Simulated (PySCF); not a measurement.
# GeN₂H₆Cl₂: geometry relaxation

System: GeN₂H₆Cl₂.
Method: PBE0-D3(BJ)/def2-SVPD geometry optimisation, gas phase (PySCF 2.14.0).

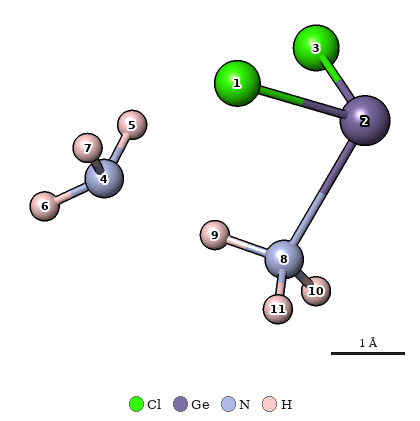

Figure 1. The input geometry (ball-and-stick view, seen at a tilt; atoms are numbered from 1 in the order of the input). Sticks mark near contacts. Bond lengths as drawn: Cl–Ge 2.21 to 2.23 Å, Ge–N 2.32 Å and H–N 0.99 to 1.04 Å.

Key numbers

| quantity | value |
| --- | --- |
| outcome | converged |
| total energy | −3109.367918 hartree |
| dipole moment | 5.27 D |
| point group | C1 |
| hardware | 1 CPU thread, shared host |
| wall time | 2.4 min |
| peak memory | 0.69 GiB |

The input
```
{"job": {"xc": "PBE0", "basis": "def2-SVPD", "d3": "d3bj", "grid": 2, "kind": "geom", "shake": 0.01}, "charge": 0, "multiplicity": 1, "parts": [{"atoms": "0-2", "charge": 0, "multiplicity": 1}, {"atoms": "3-6", "charge": 0, "multiplicity": 1}, {"atoms": "7-10", "charge": 0, "multiplicity": 1}]}
Cl    -0.967120     1.323688     1.476394
Ge    -1.616507     0.842826    -0.601951
Cl     0.352127     0.221505    -1.397703
N      1.460911     3.244859    -0.140333
H      1.812330     2.387738    -0.547686
H      2.138650     3.964188    -0.164979
H      1.227311     3.033917     0.834115
N     -1.110604     3.018058    -1.226736
H     -0.167846     3.187079    -0.822886
H     -1.104016     3.144694    -2.216095
H     -1.766180     3.690414    -0.805649
```

The first line tells a small driver script what to run in PySCF; the rest is the geometry in Å.

Command:
```bash
OMP_NUM_THREADS=1 python <driver script> task.json out
```

Log
```
step   0  E = -3109.36088008  max force = 0.026368
step   1  E = -3109.36772291  max force = 0.003823
step   2  E = -3109.36718999  max force = 0.007835
step   3  E = -3109.36778111  max force = 0.003543
step   4  E = -3109.36788232  max force = 0.001349
step   5  E = -3109.36789064  max force = 0.001178
step   6  E = -3109.36791030  max force = 0.000272
step   7  E = -3109.36791790  max force = 0.000192
optimisation converged
```

Trajectory as extended XYZ (Å, eV, eV/Å), 8 frames, from step=0 to step=7
```
11
Properties=species:S:1:pos:R:3:forces:R:3 step=0 energy=-84610.01918
Cl   -0.9671    1.3237    1.4764    0.1488   0.1912   0.5313
Ge   -1.6165    0.8428   -0.6019   -0.6853   0.7647  -0.4631
Cl    0.3521    0.2215   -1.3977    0.7100  -0.2329  -0.3238
N     1.4609    3.2449   -0.1403   -1.1305  -0.7679   0.5731
H     1.8123    2.3877   -0.5477    0.2272  -0.1425  -0.0798
H     2.1387    3.9642   -0.1650    0.9442   0.7918  -0.0734
H     1.2273    3.0339    0.8341    0.1322   0.0307  -0.2697
N    -1.1106    3.0181   -1.2267   -1.0366  -0.5551   1.3559
H    -0.1678    3.1871   -0.8229    0.3437   0.2021  -0.1184
H    -1.1040    3.1447   -2.2161    0.0628   0.0963  -0.8757
H    -1.7662    3.6904   -0.8056    0.2834  -0.3784  -0.2563
11
Properties=species:S:1:pos:R:3:forces:R:3 step=1 energy=-84610.20539
Cl   -0.9740    1.4593    1.4861   -0.0371  -0.0030  -0.0336
Ge   -1.6226    0.9660   -0.6577    0.0788  -0.1966   0.1188
Cl    0.4115    0.2873   -1.4873   -0.0839   0.0515   0.0106
N     1.4452    3.2126   -0.1144   -0.0394   0.0035  -0.0917
H     1.8246    2.3613   -0.5265    0.0120   0.0001   0.0173
H     2.1527    3.9389   -0.1495    0.0270  -0.0029   0.0059
H     1.2446    2.9954    0.8582   -0.0035  -0.0287   0.0662
N    -1.1364    2.9317   -1.1808    0.0848   0.0632  -0.1540
H    -0.1632    3.1633   -0.8284    0.0191   0.0153   0.0322
H    -1.1445    3.0428   -2.1938   -0.0151   0.0428   0.0142
H    -1.7947    3.5918   -0.7744   -0.0427   0.0547   0.0139
11
Properties=species:S:1:pos:R:3:forces:R:3 step=2 energy=-84610.19089
Cl   -0.9824    1.4309    1.5078   -0.0185   0.0051  -0.0746
Ge   -1.6297    0.9182   -0.6281    0.2596   0.4029  -0.1026
Cl    0.4010    0.2721   -1.4794   -0.0745   0.0027   0.0365
N     1.4426    3.2077   -0.1170    0.0346   0.0048   0.0208
H     1.8256    2.3564   -0.5252   -0.0023  -0.0066  -0.0024
H     2.1529    3.9319   -0.1491    0.0201  -0.0083   0.0148
H     1.2429    2.9892    0.8573    0.0000  -0.0043   0.0007
N    -1.1248    2.9708   -1.2062   -0.1221  -0.3633   0.1784
H    -0.1542    3.1930   -0.8390   -0.1002  -0.0433  -0.0425
H    -1.1316    3.0896   -2.2173   -0.0202  -0.0062   0.0189
H    -1.7902    3.6210   -0.7918    0.0235   0.0165  -0.0481
11
Properties=species:S:1:pos:R:3:forces:R:3 step=3 energy=-84610.20697
Cl   -0.9796    1.4459    1.4974   -0.0185   0.0052  -0.0478
Ge   -1.6241    0.9424   -0.6423    0.1521   0.1360  -0.0116
Cl    0.4059    0.2795   -1.4850   -0.0650   0.0259   0.0239
N     1.4434    3.2104   -0.1162    0.0026   0.0018  -0.0023
H     1.8253    2.3592   -0.5256    0.0051  -0.0085   0.0027
H     2.1530    3.9352   -0.1494    0.0166  -0.0073   0.0098
H     1.2439    2.9922    0.8580    0.0019  -0.0092   0.0084
N    -1.1301    2.9517   -1.1939   -0.0471  -0.1822   0.0618
H    -0.1582    3.1775   -0.8327   -0.0463  -0.0053  -0.0190
H    -1.1389    3.0652   -2.2058   -0.0118   0.0234   0.0046
H    -1.7931    3.6061   -0.7826    0.0104   0.0202  -0.0305
11
Properties=species:S:1:pos:R:3:forces:R:3 step=4 energy=-84610.20972
Cl   -0.9781    1.4535    1.4988    0.0029   0.0263  -0.0258
Ge   -1.6159    0.9519   -0.6408    0.0188  -0.0184  -0.0142
Cl    0.4085    0.2871   -1.4858   -0.0215   0.0230   0.0129
N     1.4451    3.2081   -0.1153   -0.0179  -0.0023   0.0093
H     1.8271    2.3566   -0.5242    0.0036  -0.0091  -0.0014
H     2.1565    3.9314   -0.1467    0.0085  -0.0069   0.0081
H     1.2450    2.9889    0.8589    0.0035  -0.0026  -0.0082
N    -1.1376    2.9426   -1.1960    0.0349  -0.0054   0.0694
H    -0.1666    3.1702   -0.8340   -0.0270   0.0075  -0.0239
H    -1.1435    3.0642   -2.2068   -0.0060  -0.0126  -0.0174
H    -1.7969    3.6026   -0.7869    0.0002   0.0005  -0.0086
11
Properties=species:S:1:pos:R:3:forces:R:3 step=5 energy=-84610.20995
Cl   -0.9791    1.4658    1.4894   -0.0049   0.0023   0.0135
Ge   -1.6155    0.9541   -0.6469    0.0063  -0.0222   0.0283
Cl    0.4096    0.2919   -1.4850   -0.0004   0.0078  -0.0040
N     1.4444    3.2037   -0.1139    0.0110   0.0132  -0.0001
H     1.8264    2.3522   -0.5232   -0.0051  -0.0045  -0.0021
H     2.1580    3.9252   -0.1425    0.0082  -0.0065   0.0067
H     1.2439    2.9831    0.8598   -0.0068  -0.0046  -0.0026
N    -1.1362    2.9403   -1.1893   -0.0089   0.0474  -0.0606
H    -0.1655    3.1768   -0.8354    0.0103  -0.0293   0.0182
H    -1.1466    3.0548   -2.2014    0.0000   0.0051  -0.0043
H    -1.7961    3.6027   -0.7854   -0.0097  -0.0089   0.0071
11
Properties=species:S:1:pos:R:3:forces:R:3 step=6 energy=-84610.21049
Cl   -0.9791    1.4680    1.4926    0.0000   0.0102   0.0067
Ge   -1.6144    0.9536   -0.6432   -0.0067  -0.0140   0.0064
Cl    0.4099    0.2940   -1.4836    0.0051   0.0040  -0.0027
N     1.4458    3.2034   -0.1135    0.0024  -0.0006  -0.0018
H     1.8256    2.3513   -0.5236   -0.0028  -0.0007  -0.0002
H     2.1621    3.9224   -0.1391    0.0050  -0.0048   0.0048
H     1.2427    2.9812    0.8593   -0.0049  -0.0032  -0.0009
N    -1.1379    2.9419   -1.1943    0.0048   0.0126  -0.0121
H    -0.1670    3.1726   -0.8369   -0.0060   0.0011  -0.0020
H    -1.1471    3.0579   -2.2062    0.0006  -0.0002   0.0030
H    -1.7979    3.6030   -0.7880    0.0026  -0.0044  -0.0012
11
Properties=species:S:1:pos:R:3:forces:R:3 step=7 energy=-84610.21069
Cl   -0.9798    1.4749    1.4945    0.0015   0.0099   0.0040
Ge   -1.6133    0.9539   -0.6402   -0.0072  -0.0031  -0.0042
Cl    0.4109    0.2969   -1.4818    0.0080  -0.0034  -0.0016
N     1.4469    3.2010   -0.1129    0.0003  -0.0003  -0.0016
H     1.8244    2.3483   -0.5241   -0.0026   0.0003  -0.0003
H     2.1667    3.9166   -0.1336    0.0026  -0.0040   0.0040
H     1.2396    2.9765    0.8586   -0.0043  -0.0019  -0.0015
N    -1.1383    2.9429   -1.1981    0.0017   0.0010   0.0086
H    -0.1681    3.1739   -0.8399   -0.0034   0.0026  -0.0049
H    -1.1475    3.0586   -2.2099    0.0009  -0.0038   0.0004
H    -1.7991    3.6027   -0.7914    0.0024   0.0028  -0.0027
```

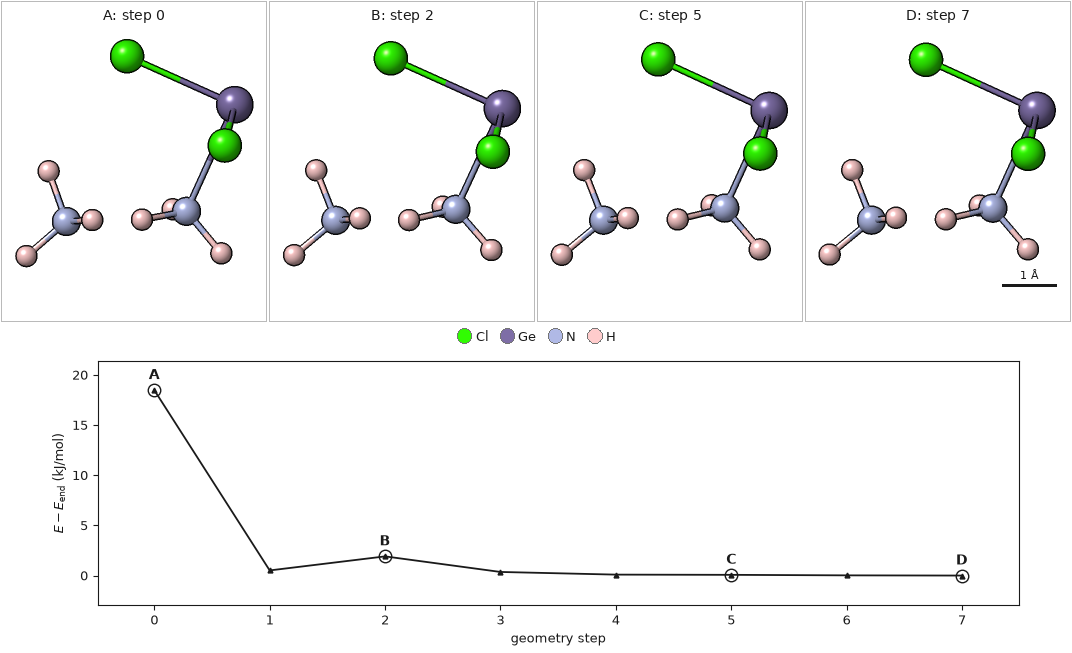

Figure 2. Frames of the relaxation (ball-and-stick view, seen at a tilt) above the curves, on which the letters mark them (steps are counted from 0).

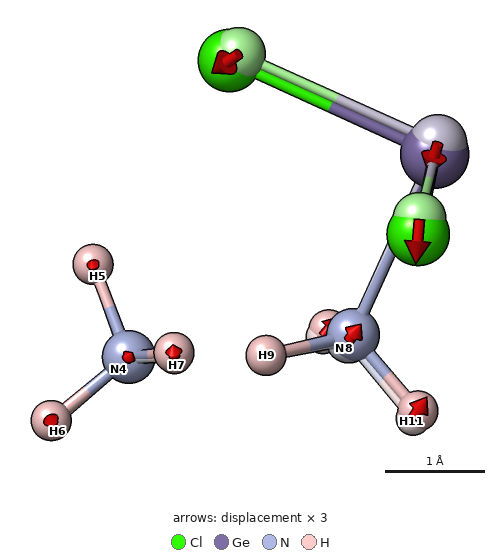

Figure 3. Start (faint) and end (solid) with the displacements as red arrows, magnified 3 times (ball-and-stick view, seen at a tilt). The two geometries are laid on each other by the best rigid fit. The largest move after the best rigid fit is that of Cl1, 0.16 Å. By element the largest moves are Cl 0.16 Å, Ge 0.12 Å, H 0.09 Å, N 0.08 Å. Distances before and after: Ge2–N8 2.319 → 2.120 Å, Ge2–Cl3 2.212 → 2.289 Å, Cl1–Ge2 2.230 → 2.287 Å, N4–H6 0.989 → 1.015 Å. Among the angles that change: Ge2–N8–H9 104.2° → 108.7°, H5–N4–H6 111.6° → 108.6°, H9–N8–H10 111.0° → 108.6°. The energy falls by 18.5 kJ/mol in 7 geometry steps. The largest force component goes from 1.4 to 0.0099 eV/Å. (Atoms are counted from 1 in the order of the input.)

Hardware used: one thread of Arm Neoverse V2. The machine was shared with other jobs.
